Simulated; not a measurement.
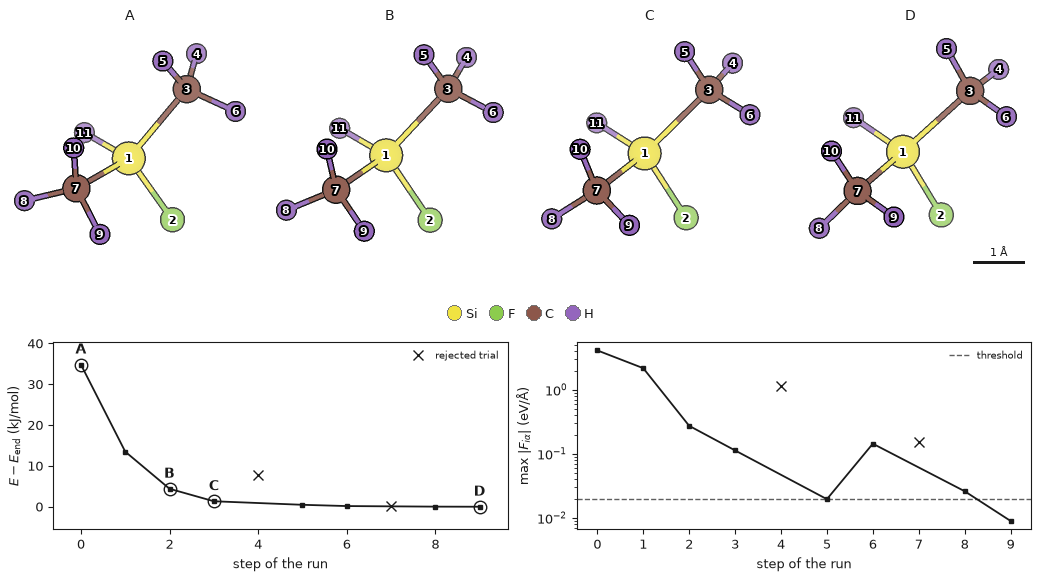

Frames of a relaxation of C₂H₇FSi, marked on the history of the run. The picture is a ball-and-stick view, seen from a free direction.

The run prepares the start of a later molecular dynamics calculation, from a guessed geometry.

The calculation used RKS LDA/6-31G. (no spin polarisation; force threshold 0.02 eV/Å; at most 40 steps)

Describe the path.

Answer. H8 moves most after the best rigid fit: 0.62 Å. Largest moves by element: H 0.62 Å, F 0.40 Å, Si 0.17 Å, C 0.08 Å. Among the contacts that change: Si1–F2 1.590 → 1.705 Å, Si1–H11 1.459 → 1.521 Å, Si1–C3 1.870 → 1.877 Å, C3–H4 1.110 → 1.104 Å. Among the angles between lasting bonds that change: F2–Si1–H11 109.5° → 106.3°, Si1–C7–H8 109.5° → 111.6°, Si1–C3–H4 109.5° → 111.6°. Among other motions, groups turn about Si1–C7 by about 35°, Si1–C3 by about 30°. The energy falls by 34.8 kJ/mol in 7 accepted moves (9 points after the start). The largest force component goes from 4.1 to 0.009 eV/Å. The line search rejected the trial steps at points 4, 7 of the run, counted from 0. The forces were under the threshold at step 5 (counted from 0), but the run went on from there. From step 0 to 2: H4 moves most (0.21 Å), energy −30.4 kJ/mol. From step 2 to 3: H8 moves most (0.20 Å), energy −3.06 kJ/mol. From step 3 to 9: H8 moves most (0.24 Å), energy −1.34 kJ/mol.

Limits of the set-up: the basis has no polarisation functions, which atoms past neon need.

The LDA/6-31G relaxation behind this (11 atoms in its input) took 18 s of wall time on one thread of Arm Neoverse V2, with a peak memory of 0.13 GiB. Launch command: `dft run input.yaml --threads 1 --pin off --max-ram 2048MiB --backend cpu --events-out ev --progress --plain --runs-dir out`. The host was shared with other jobs. The program was a development build.
